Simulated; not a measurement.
Single-point calculation, with input and output: LuSeI

The run: single-point calculation of LuSeI (slab, 3 atoms in the cell). Method and program: DFT, PBEsol, dispersion d3bj, plane waves, PAW, no spin polarisation.

Figures and captions count atoms from 1; the log counts them from 0 in places.

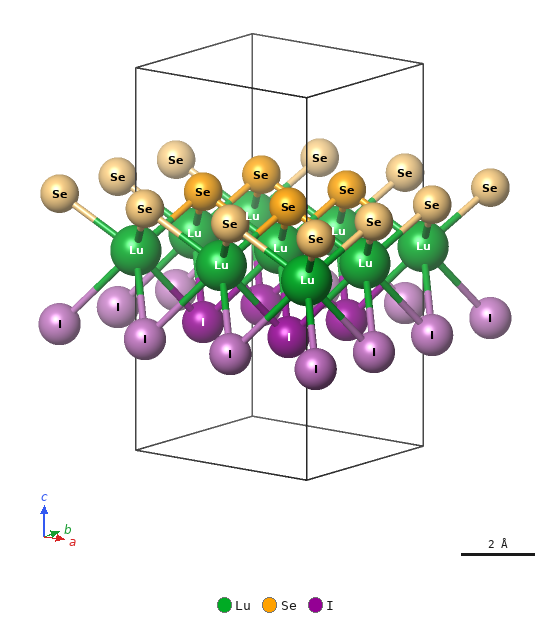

*The structure as given in the input (ball-and-stick view of the 2 × 2 repeat of the cell, with the vacuum cut short, seen slightly off an axis; neighbours outside the cell are drawn fainter).*

Near neighbours in the crystal (not all of them lie inside the picture): Lu has 3 I at 3.16 Å and 3 Se at 2.72 Å; Se has 3 Lu at 2.72 Å; I has 3 Lu at 3.16 Å.

Input file:
```yaml
crystal:
  lattice:
    - [3.9792312261, 0.0, 0.0]
    - [-1.9896156131, 3.4461153294, 0.0]
    - [0.0, 0.0, 32.0]
  atoms:
    - { symbol: Lu, position: [0.0, 0.0, 0.5073766196] }
    - { symbol: Se, position: [0.3333333333, 0.6666666667, 0.552941529] }
    - { symbol: I, position: [0.3333333333, 0.6666666667, 0.4396818514] }
  periodic: [true, true, false]
basis:
  ecutwfc: 420
kpoints:
  mp_grid: { grid: [9, 9, 1] }
hamiltonian:
  xc: pbesol
  dispersion: d3bj
scf:
  occupations: { method: gaussian, width: 0.02 }
output:
  forces: true
  eigenvalues: true
  stress: true
efield:
  axis: 3
  amplitude: 0.1
```

Launch command:
```bash
dft run input.yaml --threads 2 --pin off --max-ram 5632MiB --backend cpu --events-out ev --progress --plain --runs-dir out
```

Output:
```
Engine: dft, aarch64-unknown-linux-gnu
Pseudopotentials: kind: paw
Pseudopotential: Lu, paw, valence charge 25, recommended cutoff 420 eV (normal), Lu.paw
Pseudopotential: Se, paw, valence charge 16, recommended cutoff 420 eV (normal), Se.paw
Pseudopotential: I, paw, valence charge 17, recommended cutoff 420 eV (normal), I.paw
Functional definition: PBEsol
  exchange = pbesol_x
  correlation = pbesol_c
Crystal: 3 atoms, lattice volume = 438.812 Å³
Basis set: ecut = 420 eV, 8651 PW (Γ), exchange–correlation on 54×54×432 points (8 copies of the dense FFT grid, shifted against one another)
Bands: 35, of which v1, the nominal top of the filled ones, is band 29 counted from 1 (28 counted from 0)
Symmetry: 6 space group operations
Space group: P3m1 (ITA 156), of the structure as read, at distance tolerance 7.6e-5 Å
k-points: 12 of 81 (time reversal used)
Non-local potential: Lu, projectors of the file, l = 0: 3, l = 1: 2, l = 2: 2, l = 3: 3
Non-local potential: Se, projectors of the file, l = 0: 2, l = 1: 2, l = 2: 3, l = 3: 1
Non-local potential: I, projectors of the file, l = 0: 2, l = 1: 2, l = 2: 2, l = 3: 2
PAW form: soft (Blöchl's): semilocal exchange-correlation on the pseudo side does not see the compensation charge
PAW frozen core: Lu, regenerated for the run's functional, and the local potential with it (the file was generated under x = pbe(κ = 0.804, μ = 0.2195149727645171), c = pbe(β = 0.06672455060314922))
PAW frozen core: Se, regenerated for the run's functional, and the local potential with it (the file was generated under x = pbe(κ = 0.804, μ = 0.2195149727645171), c = pbe(β = 0.06672455060314922))
PAW frozen core: I, regenerated for the run's functional, and the local potential with it (the file was generated under x = pbe(κ = 0.804, μ = 0.2195149727645171), c = pbe(β = 0.06672455060314922))
PAW one-centre angular grid: Lu, 590 points (default); XC on 64 Gauss nodes
PAW one-centre angular grid: Se, 590 points (default); XC on 64 Gauss nodes
PAW one-centre angular grid: I, 590 points (default); XC on 64 Gauss nodes
Initial density: superposition of atomic densities (neutral atoms: chi_scale 0, normalization atom, screened)
Initial wavefunctions: pseudopotential atomic-orbital guess
Functional: x = pbesol(κ = 0.804, μ = 0.12345679012345678), c = pbesol(β = 0.046)
SCF iter   1: F=—  HF=-27473.345094 eV  |F-HF|=—  |Δ(HF+E_count)|=         —  Δρ=1.40e-2  dr2=2.32e0  ethr=3.10e-3  p=0.045 e·Å  V_vac-E_F(+/−)=6.38/5.24 eV  ⟨swp⟩=12.9  Hψ=2558  notcnv=0
efield: sawtooth ramp at fractional position 0.7776 (placed from the atoms, in the widest stretch of the axis that holds none; the zero of the levels goes with the place), width 0.4375; the density the first Hamiltonian is built on has a dipole p = 0.045 e·Å; `efield.dipole_correction` is off, so that where the cell repeats along the axis the dipole's images put a field D = 1.84e-2 V/Å through it; the planar-averaged density in the ramp window peaks in size at 3.4e-6 e/Å³
preconditioner: auto → Resta (q_TF=auto, 1.947 Å⁻¹)  ε∞=2.2  [insulator: Δε(μ)=2.155 eV  Ē_g=8.768 eV  σ=0.020 eV  W_gap=1.00  n_scr=60 (ndim 8)  ℏωp=9.7 eV  f_vac=0.767  D(μ)=0.00/eV (n_scr^D=0)  ε∞_Penn≈2.2  vacuum switching on, ρ_ref=5.6e-3 e/Å³]
SCF iter   2: F=—  HF=-27472.894826 eV  |F-HF|=—  |Δ(HF+E_count)|=   4.50e-1  Δρ=7.15e-3  dr2=6.75e-1  ethr=3.10e-3  p=-0.127 e·Å  V_vac-E_F(+/−)=7.28/3.87 eV  ⟨swp⟩=5.2  Hψ=893  notcnv=0  defer=20
SCF iter   3: F=—  HF=-27472.804855 eV  |F-HF|=—  |Δ(HF+E_count)|=   9.00e-2  Δρ=3.91e-3  dr2=1.28e-1  ethr=1.16e-3  p=-0.015 e·Å  V_vac-E_F(+/−)=6.49/4.56 eV  ⟨swp⟩=5.2  Hψ=777  notcnv=0  defer=18
SCF iter   4: F=—  HF=-27472.791198 eV  |F-HF|=—  |Δ(HF+E_count)|=   1.37e-2  Δρ=1.72e-3  dr2=1.88e-2  ethr=2.20e-4  p=-0.032 e·Å  V_vac-E_F(+/−)=6.50/4.35 eV  ⟨swp⟩=4.6  Hψ=925  notcnv=0  defer=18
SCF iter   5: F=—  HF=-27472.789461 eV  |F-HF|=—  |Δ(HF+E_count)|=   1.74e-3  Δρ=4.79e-4  dr2=1.13e-3  ethr=3.25e-5  p=-0.032 e·Å  V_vac-E_F(+/−)=6.41/4.27 eV  ⟨swp⟩=4.4  Hψ=864  notcnv=0  defer=18
SCF iter   6: F=—  HF=-27472.789434 eV  |F-HF|=—  |Δ(HF+E_count)|=   2.71e-5  Δρ=2.22e-4  dr2=2.01e-4  ethr=1.96e-6  p=-0.030 e·Å  V_vac-E_F(+/−)=6.37/4.25 eV  ⟨swp⟩=3.2  Hψ=1088  notcnv=0  defer=18
SCF iter   7: F=—  HF=-27472.789328 eV  |F-HF|=—  |Δ(HF+E_count)|=   1.07e-4  Δρ=7.32e-5  dr2=2.83e-5  ethr=3.46e-7  p=-0.030 e·Å  V_vac-E_F(+/−)=6.36/4.24 eV  ⟨swp⟩=3.3  Hψ=924  notcnv=0  defer=18
SCF iter   8: F=—  HF=-27472.789453 eV  |F-HF|=—  |Δ(HF+E_count)|=   1.25e-4  Δρ=3.49e-5  dr2=7.89e-6  ethr=4.88e-8  p=-0.029 e·Å  V_vac-E_F(+/−)=6.36/4.24 eV  ⟨swp⟩=2.8  Hψ=820  notcnv=0  defer=18
SCF iter   9: F=—  HF=-27472.789457 eV  |F-HF|=—  |Δ(HF+E_count)|=   4.31e-6  Δρ=8.29e-6  dr2=3.74e-7  ethr=1.36e-8  p=-0.029 e·Å  V_vac-E_F(+/−)=6.35/4.24 eV  ⟨swp⟩=2.8  Hψ=801  notcnv=0  defer=18
SCF iter  10: F=-27472.789457 eV  HF=-27472.789457 eV  |F-HF|=2.49e-8  |Δ(HF+E_count)|=   2.31e-7  Δρ=2.00e-6  dr2=3.08e-8  ethr=1.72e-10  p=-0.029 e·Å  V_vac-E_F(+/−)=6.35/4.24 eV  ⟨swp⟩=22.1  Hψ=3229  notcnv=0
SCF 1 converged in 10 iterations: F = -27472.789457 eV  dr2 = 3.08e-8
  greatest PAW one-centre occupation: 1.000 electrons in one spin orbital (limit 2), on the Se atom at site 1 (counted from 0), in its partial waves of l = 2
```

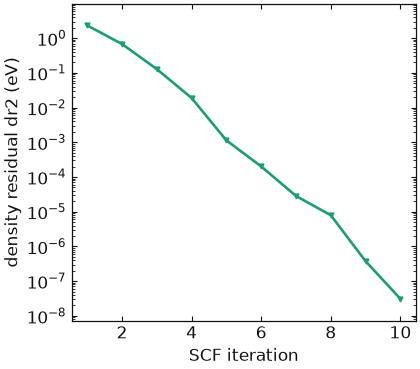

*Convergence of the self-consistent field: density residual dr2 against the SCF iteration.*

The residual falls at every step.

```
SCF converged after 10 iterations
Free energy (F): -27472.789457 eV
Harris-Foulkes:  -27472.789457 eV  (|F-HF|=2.49e-8)
Internal energy: -27472.789457 eV  (E = F + TS)
E sigma→0 (E₀):  -27472.789457 eV
Fermi energy:    -5.333347 eV
Dipole field:    D = -0.012053 V/Å  (p = -0.029229 e·Å, saw-weighted)
Work function:   not extracted (applied field tilts the vacuum); planar V_es + V_field profile in the machine report
Levels:          The Fermi level and band energies are counted from a zero that moves with the ramp; work functions are not
--- Per-component energies (eV) ---
  E_band       = -1652.720604
  E_kinetic    = 726.552632
  E_local      = -151826.774454  (includes V_loc(G=0)·N_el)
  E_nonlocal   = -99.563727
  E_hartree    = 74939.617079
  E_xc         = -447.192202
  E_vxc        = -484.233707  (∫ρ·V_xc dr)
  E_paw        = -13859.301514  (= ΣΔE_a)
  E_vpaw       = 151.396455  (= ΣTr[D̂ρ^β])
  E_aug_tail   = -0.000532  (compensation charges beyond the density's cutoff)
  E_efield     = 0.002923  (sawtooth field / dipole correction)
  E_vefield    = 0.706902  (∫n·V_field dr)
  E_ewald      = 63091.897961
  E_disp       = -0.640383  (pairwise vdW)
  E_core_change = 2.612760  (= ΣΔE_core)
  E_smearing   = -0.000000  (= −TS)
  E_closure    = 0.000000  (closes the sum)
  Σ components = -27472.789457   (vs F -27472.789457, Δ=0.00e0)
--- Forces (eV/Å), atoms counted from 1 ---
  atom   1  Lu     0.00000000     0.00000000     0.07186478
  atom   2  Se    -0.00000000     0.00000000    -0.29176039
  atom   3  I      0.00000000     0.00000000     0.21987236
  max |Σ_I F_I| component: 2.32e-5 eV/Å
--- 2D stress c σ (N/m, compression-positive) ---
       -1.521278      -0.000000      -0.000000
       -0.000000      -1.521278      -0.000000
        0.000000       0.000000       0.000000
  P = ½ c Tr σ = -1.5213 N/m
--- Band table (eV; the first three rows and the last of 12) ---
  k-point 0: bands = ["-61.6194", "-51.9545", "-51.9545", "-51.9408", "-51.9408", "-51.9345", "-50.4314", "-50.4314", "-50.4271", "-50.4271", "-50.4252", "-32.3176", "-32.2754", "-32.2754", "-18.7241", "-17.5472", "-10.4228", "-10.3886", "-10.3886", "-10.3699", "-10.3530", "-10.3530", "-10.3506", "-9.7755", "-7.1228", "-7.0786", "-7.0786", "-6.5300", "-6.5300", "-2.7781", "-2.4459", "-2.2717", "-2.2717", "-1.1021", "-1.0068"]
  k-point 1: bands = ["-61.6191", "-51.9545", "-51.9545", "-51.9408", "-51.9408", "-51.9345", "-50.4314", "-50.4312", "-50.4272", "-50.4271", "-50.4251", "-32.3151", "-32.2884", "-32.2784", "-18.6534", "-17.5039", "-10.4179", "-10.3875", "-10.3857", "-10.3677", "-10.3561", "-10.3560", "-10.3526", "-9.6798", "-7.5736", "-7.1110", "-7.0704", "-6.8246", "-6.6566", "-2.8152", "-2.2981", "-2.2161", "-2.1548", "-1.1638", "-0.8753"]
  k-point 2: bands = ["-61.6183", "-51.9544", "-51.9544", "-51.9408", "-51.9407", "-51.9345", "-50.4314", "-50.4308", "-50.4273", "-50.4271", "-50.4249", "-32.3244", "-32.3056", "-32.2859", "-18.4673", "-17.3904", "-10.4082", "-10.3825", "-10.3793", "-10.3677", "-10.3645", "-10.3562", "-10.3551", "-9.4451", "-8.5290", "-7.6053", "-7.1512", "-6.8636", "-6.8444", "-3.5136", "-2.3233", "-2.0289", "-1.2187", "-0.9094", "-0.4329"]
  k-point 11: bands = ["-61.6165", "-51.9542", "-51.9541", "-51.9409", "-51.9407", "-51.9343", "-50.4306", "-50.4305", "-50.4273", "-50.4272", "-50.4243", "-32.3656", "-32.3416", "-32.2895", "-17.9759", "-17.0888", "-10.4145", "-10.3750", "-10.3662", "-10.3639", "-10.3572", "-10.3539", "-10.3494", "-9.3885", "-9.2022", "-8.6457", "-8.2550", "-7.7743", "-6.4839", "-3.7802", "-2.1058", "-1.1317", "-1.0582", "-0.6165", "0.3215"]
```

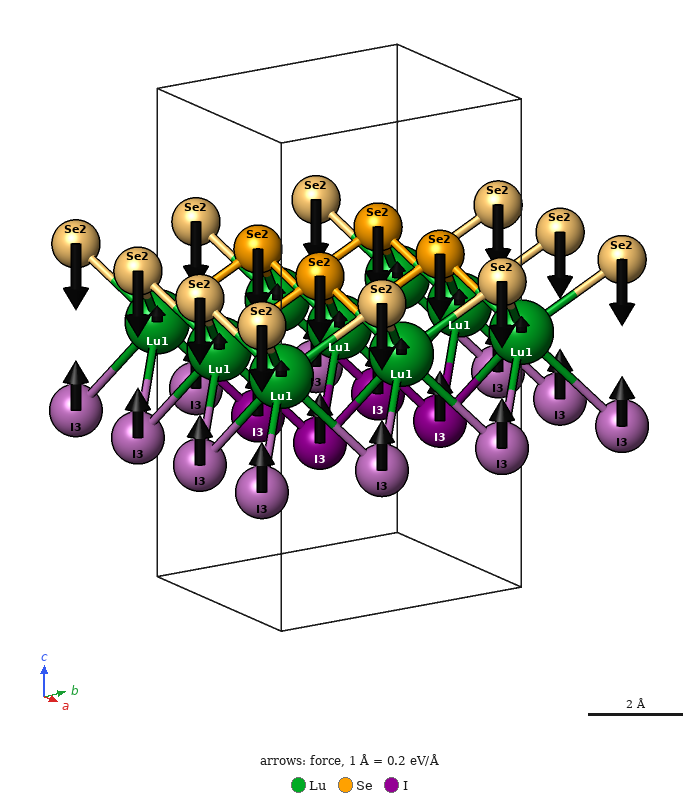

*Forces on the atoms as black arrows (ball-and-stick view of the 2 × 2 repeat of the cell, with the vacuum cut short, seen slightly off an axis; neighbours outside the cell are drawn fainter; atoms are numbered from 1 in the order of the input).*

The largest act on Se2 (0.29 eV/Å); I3 (0.22 eV/Å). The geometry is not a stationary point of this energy.

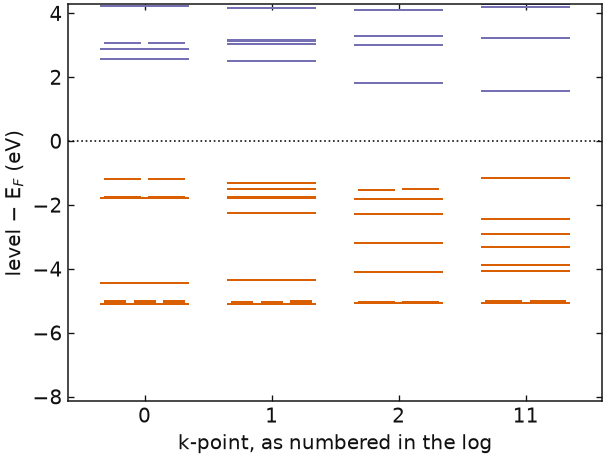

*Kohn–Sham levels near the Fermi level (dotted) at the few k-points that the log prints; levels within 0.02 eV of each other stand side by side.*

Among these points the highest filled and lowest empty levels are 2.70 eV apart; the gap on the full mesh, 2.30 eV, has an edge at a point that isn't printed.

Key numbers:

```tsv
quantity	value
outcome	converged
electrons treated	58
free energy	−27472.7895 eV
Fermi energy	−5.333 eV
gap on the k-point mesh	2.30 eV
largest force (length of the vector)	0.292 eV/Å
hardware	2 threads of Arm Neoverse N1, 24 GiB of memory available, shared host
wall time	23 s (CPU time 46 s)
peak memory	0.67 GiB
```

Remarks:

Settings chosen away from the usual ones: hamiltonian.xc set to pbesol (from pbe).
